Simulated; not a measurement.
# CH5OSSi (charge +1): molecular dynamics

The plan is to follow the molecule's vibrations and see whether its bonds hold. The start is relaxed first. Runs: 150 steps of 1 fs at constant energy, with velocities drawn for 100 K; 150 steps of 1 fs under a Nosé-Hoover thermostat, set from 700 K to 1400 K by a schedule. SMILES of the start: [SiH2+]OCS.

Method: RKS PBE0-D4/STO-3G.

**1. Starting point**

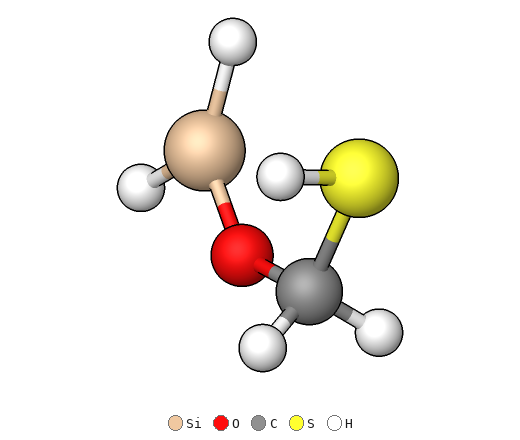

Start, viewed from a free direction; silicon light orange, oxygen red, carbon grey, sulfur yellow, hydrogen white.

Coordinates:

```xyz
9

Si    0.0037    1.4676   -0.9873
O     0.2107   -0.0704   -0.7917
C     0.3272   -1.0690    0.2118
S    -0.0812   -0.3981    1.8448
H     0.1569    1.7003   -2.4040
H    -0.2855    2.3762    0.1078
H    -0.3242   -1.9008   -0.0575
H     1.3700   -1.3947    0.2324
H    -1.3776   -0.7112    1.8439
```

**2. Relaxing the start**

input.yaml reads:

```yaml
crystal:
  periodic: [false, false, false]
  atoms:
    - { symbol: Si, position_ang: [0.0037, 1.46759, -0.9873] }
    - { symbol: O, position_ang: [0.21071, -0.07044, -0.79173] }
    - { symbol: C, position_ang: [0.32716, -1.06899, 0.21178] }
    - { symbol: S, position_ang: [-0.08122, -0.39806, 1.8448] }
    - { symbol: H, position_ang: [0.15691, 1.7003, -2.40405] }
    - { symbol: H, position_ang: [-0.2855, 2.37623, 0.10777] }
    - { symbol: H, position_ang: [-0.32417, -1.90076, -0.05753] }
    - { symbol: H, position_ang: [1.37002, -1.39471, 0.2324] }
    - { symbol: H, position_ang: [-1.37761, -0.71117, 1.84386] }
total_charge: 1
basis:
  gaussian: { orbitals: STO-3G }
hamiltonian:
  xc: pbe0
  dispersion: d4
relax:
  f_tol: 0.02
  max_steps: 40
scf:
  lower_state_search: "off"
output:
  orbitals: {}
```

On the command line:

```sh
$ dft run input.yaml --threads 1 --pin off --max-ram 2048MiB --backend cpu --events-out ev --progress --plain --runs-dir out
```

The log of the run, cut to the lines that bear on the results:

```text
Warning: RAYON_NUM_THREADS=1 ignored (pool sized by the plan → 1); use --threads N
[...]
Functional definition: PBE0
[...]
450 factors; integrals over basis functions are off by at most 9.6e-6 eV
[...]
mean field -21609.53956976 eV, -794.1359317167 hartree, gradient 4.7e-6 eV, S^2 0.000000; 0 other end points of the search recorded, 0 dependent functions left out
[...]
reference -21609.53958663 eV, -794.1359323365 hartree; 24, 24 occupied and 9, 9 virtual orbitals, 450 factors
relax step   1: F+E_penalty+E_count = -21609.69198440 eV  Δ(F+E_penalty+E_count) = +0.000e0 eV  max|allowed force component| = 2.731e0 eV/Å  Δτ_max = 0.0000 Å  (13 SCF iters, accepted)
[...]
relax step   3: F+E_penalty+E_count = -21609.96064865 eV  Δ(F+E_penalty+E_count) = -8.104e-2 eV  max|allowed force component| = 5.261e-1 eV/Å  Δτ_max = 0.0869 Å  (19 SCF iters, accepted)
[...]
relax step   5: F+E_penalty+E_count = -21610.02642533 eV  Δ(F+E_penalty+E_count) = -1.880e-2 eV  max|allowed force component| = 3.785e-1 eV/Å  Δτ_max = 0.1409 Å  (19 SCF iters, accepted)
[...]
relax step   7: F+E_penalty+E_count = -21610.04501377 eV  Δ(F+E_penalty+E_count) = -7.328e-3 eV  max|allowed force component| = 2.870e-1 eV/Å  Δτ_max = 0.1244 Å  (19 SCF iters, accepted)
[...]
relax step   9: F+E_penalty+E_count = -21610.06566569 eV  Δ(F+E_penalty+E_count) = -6.945e-3 eV  max|allowed force component| = 4.793e-1 eV/Å  Δτ_max = 0.1979 Å  (18 SCF iters, accepted)
[...]
relax step  10: F+E_penalty+E_count = -21610.08002022 eV  Δ(F+E_penalty+E_count) = -1.435e-2 eV  max|allowed force component| = 4.212e-1 eV/Å  Δτ_max = 0.1094 Å  (19 SCF iters, accepted)
[...]
relax step  11: F+E_penalty+E_count = -21610.10291967 eV  Δ(F+E_penalty+E_count) = -2.290e-2 eV  max|allowed force component| = 4.451e-1 eV/Å  Δτ_max = 0.1188 Å  (20 SCF iters, accepted)
[...]
453 factors; integrals over basis functions are off by at most 2.1e-5 eV
mean field -21610.03178843 eV, -794.1540204191 hartree, gradient 3.5e-6 eV, S^2 0.000000; 0 other end points of the search recorded, 0 dependent functions left out
[...]
reference -21610.03180493 eV, -794.1540210257 hartree; 24, 24 occupied and 9, 9 virtual orbitals, 453 factors
```

**3. The output, continued: start relaxed**

The log, continued, cut to the lines that bear on the results:

```text
relax step  12: F+E_penalty+E_count = -21610.18931942 eV  Δ(F+E_penalty+E_count) = -8.640e-2 eV  max|allowed force component| = 6.609e-1 eV/Å  Δτ_max = 0.1955 Å  (24 SCF iters, accepted)
[...]
relax step  14: F+E_penalty+E_count = -21610.74701117 eV  Δ(F+E_penalty+E_count) = -3.190e-1 eV  max|allowed force component| = 8.576e-1 eV/Å  Δτ_max = 0.1949 Å  (18 SCF iters, accepted)
[...]
relax step  16: F+E_penalty+E_count = -21611.11704255 eV  Δ(F+E_penalty+E_count) = -1.237e-1 eV  max|allowed force component| = 1.038e0 eV/Å  Δτ_max = 0.1918 Å  (18 SCF iters, accepted)
[...]
relax step  18: F+E_penalty+E_count = -21611.21994954 eV  Δ(F+E_penalty+E_count) = -3.502e-2 eV  max|allowed force component| = 5.392e-1 eV/Å  Δτ_max = 0.1519 Å  (17 SCF iters, accepted)
[...]
Atom 0 at    -0.008661     1.163848    -0.602967 Å, force     0.001652    -0.012498     0.001128 eV/Å
Atom 1 at     0.353786    -0.463713    -1.105920 Å, force     0.000431     0.002547     0.009171 eV/Å
Atom 2 at     0.469548    -1.069713     0.205558 Å, force     0.001136     0.002892    -0.014123 eV/Å
Atom 3 at    -0.582074     0.095141     1.299924 Å, force    -0.008573     0.008460     0.003140 eV/Å
Atom 4 at    -1.109813     1.780122    -1.317529 Å, force    -0.001255     0.001828     0.000765 eV/Å
Atom 5 at     1.104533     2.012816    -0.220983 Å, force     0.001840     0.002052     0.000045 eV/Å
Atom 6 at     0.081188    -2.110115     0.219768 Å, force    -0.003675    -0.002367     0.002587 eV/Å
Atom 7 at     1.487911    -1.040008     0.655228 Å, force     0.007155    -0.000521    -0.001584 eV/Å
Atom 8 at    -1.796418    -0.368388     0.866921 Å, force     0.001289    -0.002393    -0.001129 eV/Å
Dipole moment:    -0.276940     0.204599     0.216610 e Å
Checks for a lower state left out: stability, starts, cluster_reference, orbital_swaps, neighbouring_geometries, increment
```

Run time: 49 s. Hardware: 1 thread of an x86-64 CPU, shared host; peak memory 0.16 GiB.

Step by step:

```csv
step,energy from step 1 (eV),largest force component (eV/Å)
1,0.0000,2.7311
2,-0.1876,1.5106
3,-0.2687,0.5261
4,-0.3156,0.4715
5,-0.3344,0.3785
6,-0.3457,0.0828
7,-0.3530,0.2870
8,-0.3667,0.2531
9,-0.3737,0.4793
10,-0.3880,0.4212
11,-0.4109,0.4451
12,-0.4973,0.6609
13,-0.7360,0.9658
14,-1.0550,0.8576
15,-1.3013,0.5321
16,-1.4251,1.0385
17,-1.4929,0.6324
18,-1.5280,0.5392
19,-1.5416,0.1857
20,-1.5440,0.0423
21,-1.5443,0.0141
```

Step 1 is the start.

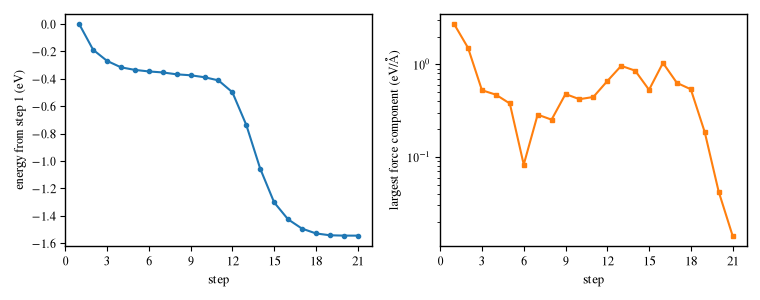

How energy and force went from step to step.

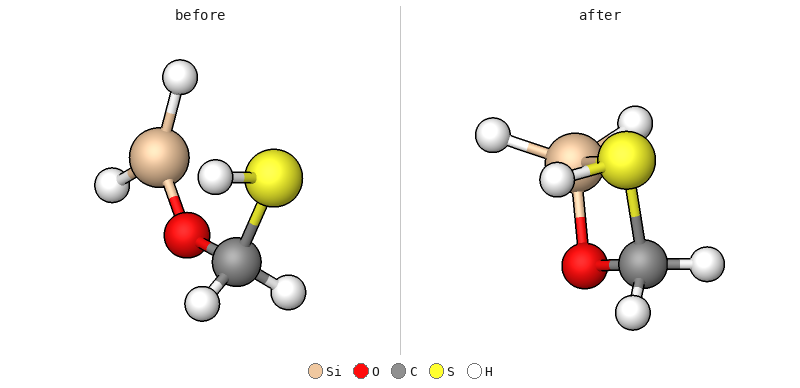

Before and after, at one scale.

After: Bond lengths: Si1–O2 1.742 Å, O2–C3 1.449 Å, Si1–S4 2.257 Å, C3–S4 1.913 Å, Si1–H5 1.450 Å, Si1–H6 1.451 Å, C3–H7 1.111 Å, C3–H8 1.114 Å, S4–H9 1.370 Å. Angles (14 of 16 angles, heavy atoms first): Si1–O2–C3 98.4°, O2–Si1–S4 81.6°, O2–C3–S4 102.7°, Si1–S4–C3 70.5°, O2–Si1–H5 114.4°, O2–Si1–H6 117.6°, S4–Si1–H5 115.1°, S4–Si1–H6 104.5°, O2–C3–H7 112.0°, O2–C3–H8 115.3°, S4–C3–H7 111.8°, S4–C3–H8 104.8°, Si1–S4–H9 96.8°, C3–S4–H9 95.8°.

Pairs that crossed the distance rule for bonds on the way: came closer Si1–S4.

**4. Run 1**

150 steps of 1 fs at constant energy, with velocities drawn for 100 K, from the relaxed start.

input.yaml reads:

```yaml
crystal:
  periodic: [false, false, false]
  atoms:
    - { symbol: Si, position_ang: [-0.008661, 1.163848, -0.602967] }
    - { symbol: O, position_ang: [0.353786, -0.463713, -1.10592] }
    - { symbol: C, position_ang: [0.469548, -1.069713, 0.205558] }
    - { symbol: S, position_ang: [-0.582074, 0.095141, 1.299924] }
    - { symbol: H, position_ang: [-1.109813, 1.780122, -1.317529] }
    - { symbol: H, position_ang: [1.104533, 2.012816, -0.220983] }
    - { symbol: H, position_ang: [0.081188, -2.110115, 0.219768] }
    - { symbol: H, position_ang: [1.487911, -1.040008, 0.655228] }
    - { symbol: H, position_ang: [-1.796418, -0.368388, 0.866921] }
total_charge: 1
basis:
  gaussian: { orbitals: STO-3G }
hamiltonian:
  xc: pbe0
  dispersion: d4
md:
  timestep: 1.0
  n_steps: 150
  ensemble: nve
  temperature: 100.0
  initial_velocities: maxwell_boltzmann
  seed: 362071
scf:
  lower_state_search: "off"
```

On the command line:

```sh
$ dft run input.yaml --threads 1 --pin off --max-ram 2048MiB --backend cpu --events-out ev --progress --plain --runs-dir out
```

The log of the run, cut to the lines that bear on the results:

```text
Warning: RAYON_NUM_THREADS=1 ignored (pool sized by the plan → 1); use --threads N
[...]
[... 1 set-up line as earlier in the session ...]
[...]
454 factors; integrals over basis functions are off by at most 1.2e-5 eV
[...]
mean field -21611.08509246 eV, -794.1927286284 hartree, gradient 4.9e-6 eV, S^2 0.000000; 0 other end points of the search recorded, 0 dependent functions left out
[...]
reference -21611.08510814 eV, -794.1927292046 hartree; 24, 24 occupied and 9, 9 virtual orbitals, 454 factors
md step     0: t =     0.00 fs  T =   100.0 K  F+E_penalty+E_count = -21611.23629556 eV  E_kin = 0.090482 eV  conserved = -21611.14581356 eV  (14 SCF iters)
[...]
md step    18: t =    18.00 fs  T =    56.5 K  F+E_penalty+E_count = -21611.19581952 eV  E_kin = 0.051144 eV  conserved = -21611.14467560 eV  (19 SCF iters, 3 dispersion substeps)
[...]
md step    36: t =    36.00 fs  T =    32.2 K  F+E_penalty+E_count = -21611.17329300 eV  E_kin = 0.029104 eV  conserved = -21611.14418878 eV  (14 SCF iters, 3 dispersion substeps)
[...]
md step    54: t =    54.00 fs  T =    42.5 K  F+E_penalty+E_count = -21611.18302989 eV  E_kin = 0.038494 eV  conserved = -21611.14453585 eV  (20 SCF iters, 3 dispersion substeps)
[...]
md step    72: t =    72.00 fs  T =    58.6 K  F+E_penalty+E_count = -21611.19737243 eV  E_kin = 0.053040 eV  conserved = -21611.14433247 eV  (19 SCF iters, 3 dispersion substeps)
md step    73: t =    73.00 fs  T =    68.2 K  F+E_penalty+E_count = -21611.20667519 eV  E_kin = 0.061726 eV  conserved = -21611.14494920 eV  (19 SCF iters, 3 dispersion substeps)
md step    74: t =    74.00 fs  T =    71.2 K  F+E_penalty+E_count = -21611.20956675 eV  E_kin = 0.064424 eV  conserved = -21611.14514251 eV  (20 SCF iters, 3 dispersion substeps)
```

**5. More of the same log: dynamics from the start**

Output, continued, cut to the lines that bear on the results:

```text
md step    75: t =    75.00 fs  T =    64.5 K  F+E_penalty+E_count = -21611.20304806 eV  E_kin = 0.058325 eV  conserved = -21611.14472342 eV  (20 SCF iters, 3 dispersion substeps)
[...]
md step    94: t =    94.00 fs  T =    45.5 K  F+E_penalty+E_count = -21611.18624273 eV  E_kin = 0.041182 eV  conserved = -21611.14506047 eV  (20 SCF iters, 3 dispersion substeps)
[...]
md step   113: t =   113.00 fs  T =    45.0 K  F+E_penalty+E_count = -21611.18556282 eV  E_kin = 0.040726 eV  conserved = -21611.14483671 eV  (20 SCF iters, 3 dispersion substeps)
[...]
md step   132: t =   132.00 fs  T =    76.8 K  F+E_penalty+E_count = -21611.21454265 eV  E_kin = 0.069511 eV  conserved = -21611.14503203 eV  (20 SCF iters, 3 dispersion substeps)
[...]
Atom 0 at    -0.006213     1.167842    -0.602320 Å, force     0.426458     0.165798     0.357073 eV/Å
Atom 1 at     0.334939    -0.465085    -1.112252 Å, force     0.160127    -0.527360     0.581566 eV/Å
Atom 2 at     0.481922    -1.072324     0.228159 Å, force    -0.449932     0.746688    -0.648912 eV/Å
Atom 3 at    -0.581775     0.092028     1.290760 Å, force    -0.081333    -0.014243     0.096353 eV/Å
Atom 4 at    -1.114896     1.828053    -1.246752 Å, force    -0.140767     0.013891    -0.196928 eV/Å
Atom 5 at     1.120074     2.017887    -0.207331 Å, force    -0.237201    -0.241276    -0.120398 eV/Å
Atom 6 at     0.113912    -2.106797     0.299471 Å, force    -0.222139    -0.352349    -0.299527 eV/Å
Atom 7 at     1.491875    -1.035706     0.660002 Å, force     0.552940     0.173554     0.125083 eV/Å
Atom 8 at    -1.769581    -0.388398     0.802633 Å, force    -0.008151     0.035298     0.105690 eV/Å
Dipole moment:    -0.255571     0.197285     0.215254 e Å
Checks for a lower state left out: stability, starts, cluster_reference, orbital_swaps, neighbouring_geometries, increment
```

It took 4.4 min on 1 thread of an x86-64 CPU, shared host; peak memory 0.2 GiB.

**6. Frames and traces**

The trajectory, every 6 steps (energies from step 0):

```csv
time (fs),T (K),potential energy change (meV/atom),total energy change (meV/atom)
0.0,100,0.0,0.00
6.0,42,5.9,0.10
12.0,52,4.9,0.11
18.0,57,4.5,0.13
24.0,53,4.8,0.10
30.0,67,3.4,0.10
36.0,32,7.0,0.18
42.0,51,5.1,0.19
48.0,48,5.4,0.16
54.0,43,5.9,0.14
60.0,62,4.0,0.12
66.0,27,7.5,0.21
72.0,59,4.3,0.16
78.0,47,5.5,0.15
84.0,52,5.0,0.13
90.0,42,6.0,0.17
96.0,33,7.0,0.22
102.0,67,3.5,0.17
108.0,42,6.0,0.16
114.0,43,5.9,0.15
120.0,50,5.2,0.17
126.0,36,6.6,0.19
132.0,77,2.4,0.09
138.0,39,6.2,0.10
144.0,63,3.8,0.08
150.0,55,4.7,0.13
```

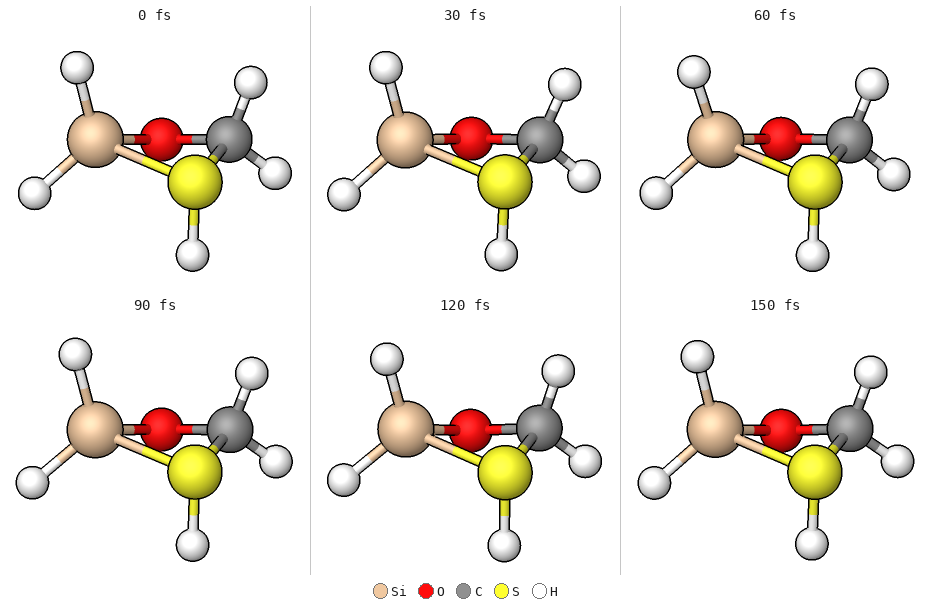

The system at six times, viewed from a chosen angle. Sticks join atoms within a bonding distance in each frame.

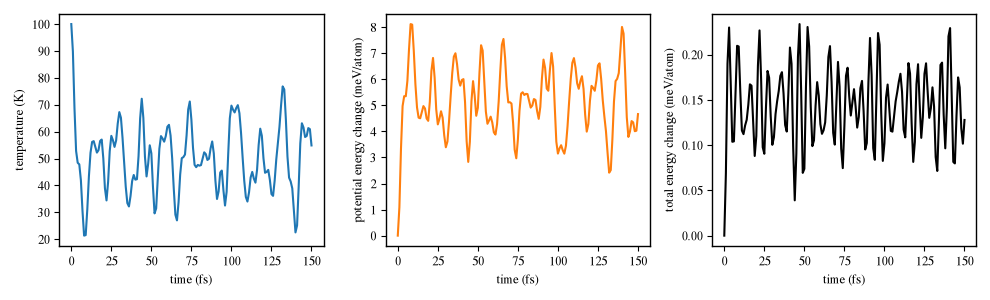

Time series of the run, each on its own scale.

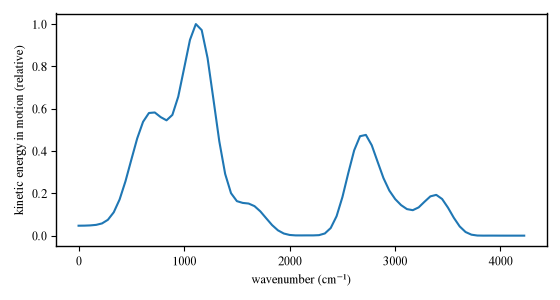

Power spectrum of the mass-weighted velocities; a run of 150 fs resolves no finer than about 440 cm⁻¹.

Maxima of the velocity power spectrum (cm⁻¹, relative height; resolution about 440 cm⁻¹): 720 (58), 1110 (100), 2720 (48), 3390 (19).

**7. Frames from the trajectory**

Positions (Å) and forces (eV/Å):

```xyz
9
time_fs=19.0 T=57 dE=0.0397
Si   -0.010    1.167   -0.597   -0.257   -0.086   -0.377
O     0.358   -0.472   -1.087   -0.033    0.752   -0.895
C     0.464   -1.075    0.197    0.172   -0.574    0.507
S    -0.577    0.097    1.291   -0.471   -0.041    0.256
H    -1.126    1.739   -1.335    0.073   -0.070    0.087
H     1.039    2.097   -0.235    0.182   -0.075    0.036
H     0.040   -2.106    0.194    0.167    0.058    0.124
H     1.500   -1.071    0.624   -0.340   -0.040    0.149
H    -1.824   -0.338    0.870    0.507    0.075    0.111
9
time_fs=38.0 T=42 dE=0.0539
Si   -0.019    1.165   -0.610    0.604   -0.061    0.408
O     0.380   -0.448   -1.120   -0.172   -0.711    0.876
C     0.451   -1.087    0.222    0.436    0.476   -0.849
S    -0.579    0.097    1.307    0.148   -0.062   -0.166
H    -1.142    1.785   -1.279   -0.037    0.116   -0.091
H     1.158    1.953   -0.236   -0.427    0.031   -0.083
H     0.033   -2.125    0.205    0.138    0.335    0.075
H     1.482   -1.074    0.669   -0.425   -0.133   -0.175
H    -1.775   -0.383    0.863   -0.265    0.009    0.006
9
time_fs=56.0 T=58 dE=0.0386
Si   -0.010    1.156   -0.603   -0.412    0.460   -0.277
O     0.373   -0.461   -1.110    0.044    0.310   -0.201
C     0.457   -1.067    0.188    0.103   -0.550    0.660
S    -0.581    0.097    1.307    0.105    0.223   -0.009
H    -1.102    1.767   -1.357    0.119   -0.195    0.169
H     1.045    2.075   -0.227    0.156   -0.115    0.054
H     0.021   -2.098    0.178    0.351    0.200    0.126
H     1.469   -1.036    0.685   -0.396   -0.243   -0.358
H    -1.825   -0.338    0.950   -0.070   -0.090   -0.165
9
time_fs=75.0 T=64 dE=0.0332
Si   -0.014    1.169   -0.602    0.480   -0.276    0.295
O     0.360   -0.466   -1.094   -0.055    0.304   -0.515
C     0.469   -1.083    0.196    0.058   -0.014    0.600
S    -0.578    0.099    1.298   -0.460   -0.255   -0.233
H    -1.133    1.734   -1.310   -0.148    0.189   -0.146
H     1.098    2.031   -0.200   -0.223   -0.122   -0.178
H     0.012   -2.102    0.223    0.358    0.118   -0.059
H     1.501   -1.070    0.641   -0.397   -0.156   -0.064
H    -1.785   -0.379    0.811    0.387    0.211    0.300
9
time_fs=94.0 T=46 dE=0.0501
Si   -0.011    1.167   -0.602   -0.377   -0.024   -0.246
O     0.353   -0.455   -1.112   -0.030   -0.767    0.705
C     0.464   -1.081    0.233    0.318    0.635   -1.105
S    -0.579    0.090    1.291   -0.057    0.169    0.467
H    -1.122    1.837   -1.273    0.178   -0.194    0.086
H     1.132    1.981   -0.287    0.228    0.245    0.230
H     0.113   -2.137    0.240   -0.029    0.183    0.022
H     1.490   -1.000    0.668   -0.173   -0.191   -0.039
H    -1.808   -0.356    0.891   -0.059   -0.057   -0.120
9
time_fs=112.0 T=43 dE=0.0527
Si    0.001    1.160   -0.604    0.256   -0.092    0.269
O     0.338   -0.477   -1.109    0.076    0.944   -0.445
C     0.487   -1.046    0.188   -0.469   -0.584    0.417
S    -0.591    0.096    1.311    0.413   -0.010   -0.377
H    -1.081    1.742   -1.345   -0.296    0.243   -0.174
H     1.081    2.030   -0.151   -0.063   -0.161   -0.193
H     0.093   -2.076    0.174   -0.036   -0.383    0.293
H     1.500   -1.035    0.624    0.380    0.134    0.221
H    -1.772   -0.386    0.838   -0.260   -0.091   -0.012
9
time_fs=131.0 T=70 dE=0.0286
Si   -0.005    1.162   -0.601   -0.374    0.065   -0.278
O     0.340   -0.463   -1.107   -0.097   -0.342   -0.077
C     0.482   -1.064    0.204   -0.261    0.547   -0.065
S    -0.586    0.093    1.298   -0.415   -0.161   -0.039
H    -1.079    1.830   -1.339    0.228   -0.188    0.208
H     1.147    1.946   -0.233    0.144    0.204    0.131
H     0.155   -2.115    0.262   -0.250   -0.316   -0.173
H     1.487   -0.977    0.640    0.545    0.023    0.236
H    -1.823   -0.384    0.891    0.479    0.168    0.058
9
time_fs=150.0 T=55 dE=0.0420
Si   -0.006    1.168   -0.602    0.426    0.166    0.357
O     0.335   -0.465   -1.112    0.160   -0.527    0.582
C     0.482   -1.072    0.228   -0.450    0.747   -0.649
S    -0.582    0.092    1.291   -0.081   -0.014    0.096
H    -1.115    1.828   -1.247   -0.141    0.014   -0.197
H     1.120    2.018   -0.207   -0.237   -0.241   -0.120
H     0.114   -2.107    0.299   -0.222   -0.352   -0.299
H     1.492   -1.036    0.660    0.553    0.174    0.125
H    -1.770   -0.388    0.803   -0.008    0.035    0.106
```

Reading of run 1. The temperature starts at 100 K and averages 50 K in the second half, where it ranges from 23 to 77 K. About half is expected from a start at a minimum: kinetic energy passes into potential energy until both shares match. The total energy strays from its start by at most 0.23 meV/atom, 4.6 % of the mean kinetic energy, fair for a step of 1 fs. The bonds all hold.

(Part 1 of 2 ends here.)
